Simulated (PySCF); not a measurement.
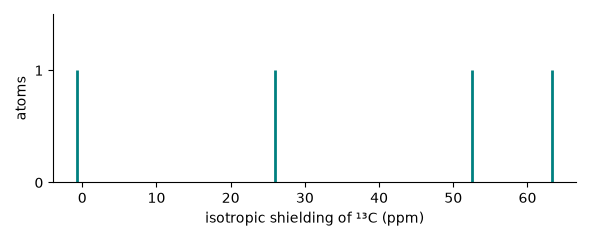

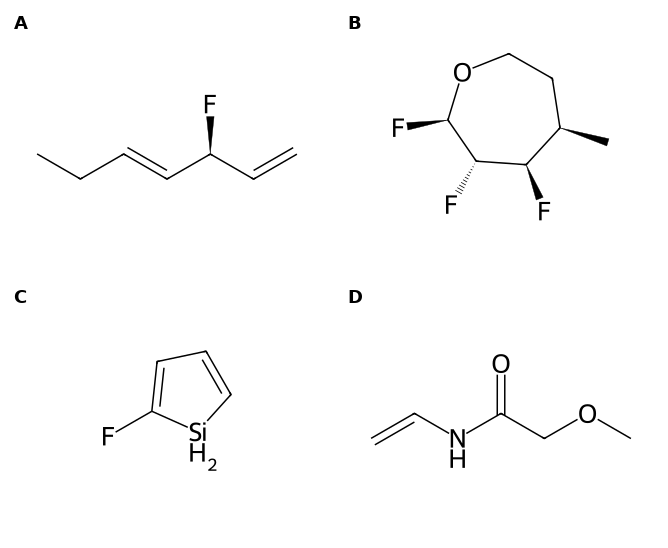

The sticks are computed shieldings of one of the molecules, for one fixed geometry (PBE0-D3(BJ)/def2-SVP) without averaging over rotations. Low shielding means a high chemical shift. Method: GIAO PBE0/pcSseg-1 NMR shielding, non-relativistic, IEF-PCM dimethylsulfoxide (PySCF 2.14.0).

### Match the spectrum to a structure.

C, `FC1=CC=C[SiH2]1`. Its 4 C atoms give lines at −0.7, 26.0, 52.6, 63.3 ppm.

Timing: 4 timed runs behind this (PBE0/pcSseg-1 NMR shielding; inputs of 11 to 22 atoms) took 30 s to 2.6 min of wall time each, on one thread (processor not recorded).
